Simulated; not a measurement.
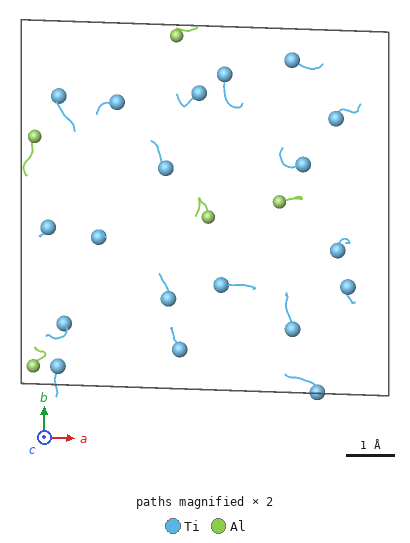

First-principles dynamics of an amorphous cell of composition Ti$_{19}$Al$_{5}$ (24 atoms in the cell), 99 fs long. It starts from the last geometry of an earlier run, with fresh velocities. Lines trace each atom's path, in the colour of its element; spheres stand at the starting positions. The excursions are magnified 2 times. Seen along the c axis in the simulation cell.

Theory: DFT PBE, scalar-relativistic, plane waves, PAW. Settings: plane-wave cutoff 420 eV; k-point mesh 1 × 1 × 1; Fermi-Dirac smearing 0.05 eV; volume 1.05 times that of the reference cell; set temperature 300 K; time step 3 fs.

The input:
```yaml
crystal:
  lattice:
    - [7.766553, -0.128644, 0.232017]
    - [-0.128644, 7.669709, 0.030364]
    - [0.232017, 0.030364, 7.436665]
  atoms:
    - { symbol: Ti, position: [0.8609500265, 0.3946710487, 0.2486690904] }
    - { symbol: Ti, position: [0.4311650119, 0.1079684145, 0.4318610631] }
    - { symbol: Ti, position: [0.737012371, 0.91393535, 0.8545355219] }
    - { symbol: Ti, position: [0.4004293403, 0.2464565868, 0.7535974389] }
    - { symbol: Ti, position: [0.1023570333, 0.7937345355, 0.2026653991] }
    - { symbol: Ti, position: [0.116890457, 0.1688506107, 0.2845904764] }
    - { symbol: Ti, position: [0.5439539786, 0.2891280114, 0.0869015105] }
    - { symbol: Ti, position: [0.2108796692, 0.4094440473, 0.031872743] }
    - { symbol: Ti, position: [0.8889821784, 0.2953645314, 0.8841946085] }
    - { symbol: Ti, position: [0.8566281615, 0.7569878144, 0.4697570463] }
    - { symbol: Ti, position: [0.260939324, 0.7820459773, 0.5416530307] }
    - { symbol: Ti, position: [0.5535740843, 0.8686219345, 0.6154052073] }
    - { symbol: Ti, position: [0.0999172826, 0.0506777126, 0.9628316193] }
    - { symbol: Ti, position: [0.4841622802, 0.8147160198, 0.2456946758] }
    - { symbol: Ti, position: [0.8056451315, 0.0030025747, 0.1878844716] }
    - { symbol: Ti, position: [0.0734555441, 0.4316142366, 0.5633208504] }
    - { symbol: Ti, position: [0.7381390449, 0.1742006881, 0.5669500981] }
    - { symbol: Ti, position: [0.3934660047, 0.6050966818, 0.8665577075] }
    - { symbol: Ti, position: [0.7669176921, 0.6279806713, 0.0772873287] }
    - { symbol: Al, position: [0.5090749574, 0.4748309901, 0.4322356129] }
    - { symbol: Al, position: [0.0365243404, 0.6803205768, 0.8458098462] }
    - { symbol: Al, position: [0.0329076229, 0.0492737674, 0.6266107149] }
    - { symbol: Al, position: [0.7025635521, 0.5230603264, 0.7247092519] }
    - { symbol: Al, position: [0.4228001888, 0.970518176, 0.9591738014] }
  symmetry: { detect: false }
basis:
  ecutwfc: 420
  xc_grid: 1
kpoints:
  mp_grid: { grid: [1, 1, 1], shift: [0.25, 0.25, 0.25] }
hamiltonian:
  xc: pbe
scf:
  occupations: { method: fermi_dirac, width: 0.05 }
  lower_state_search: "off"
  convergence: { dr2_threshold: 1.0e-05 }
output:
  forces: true
  stress: true
md:
  timestep: 3.0
  n_steps: 33
  ensemble: nvt_langevin
  friction: 0.015
  temperature: 300.0
  initial_velocities: maxwell_boltzmann
  seed: 3864
```

Launched with:
```bash
dft run input.yaml --threads 2 --pin off --max-ram 5120MiB --backend cpu --events-out ev --progress --plain --runs-dir out
```

> Describe the motion.

In the second half of the run the atoms are, in the root-mean-square, this far from where they began (common drift taken out): Ti 0.29 Å, Al 0.23 Å. The run lasts only 99 fs, too short to tell vibration from diffusion. The mean temperature in the second half is 431 K (standard deviation 35 K). That is above the set 300 K, because the structure releases potential energy faster than the thermostat removes it. The temperature is still falling (504 K in the second quarter, 400 K in the last), so the run isn't equilibrated. The potential energy still changes at the end, so equilibrium isn't shown. The potential energy in the second half lies on average 70.5 meV per atom below the first frame. The mean pressure there is −3.7 GPa.

Limits of the set-up: the k-point mesh may be coarse for a cell with partly filled bands; the periodic images lie only 7.4 Å apart, so the values are limited by the cell's size.

Cost: 4.3 min on 2 threads of Intel(R) Xeon(R) Processor @ 2.50GHz (Skylake/Cascade Lake), with other jobs on the host, peak memory 0.71 GiB.
